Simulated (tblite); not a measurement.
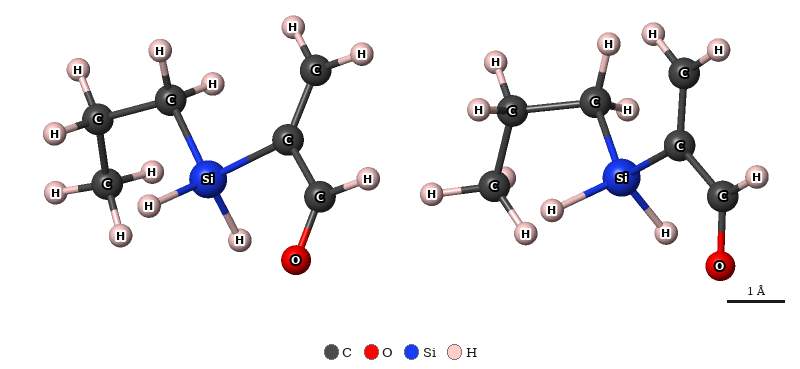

Two geometries of C6H12OSi, drawn at one scale. One is the start of a relaxation, the other its converged end. A ball-and-stick model, seen from a free direction.

The calculation used GFN2-xTB geometry optimisation, gas phase (tblite). 

### Which geometry has the lower energy?

The left one is the relaxed one. The largest moves after the best rigid fit, 1.10 Å, are those of H atoms. By element the largest moves are H 1.10 Å, C 0.64 Å, O 0.50 Å, Si 0.40 Å. Near-neighbour distances that change, for instance: C–Si 1.837 → 1.904 Å, C–O 1.253 → 1.206 Å, C–H 1.131 → 1.092 Å, C–H 1.079 → 1.109 Å. Bond angles that change, for instance: C–C–Si 123.0° → 111.6°, C–C–Si 118.9° → 128.2°, C–C–H 122.5° → 116.2°. Among other motions, groups turn about C–Si by about 40°, C–C by about 25°. After 168 geometry steps the energy has fallen by 16.3 kcal/mol. Cost: 1.4 s on 1 thread of Intel(R) Xeon(R) Platinum 8488C, with other jobs on the host.
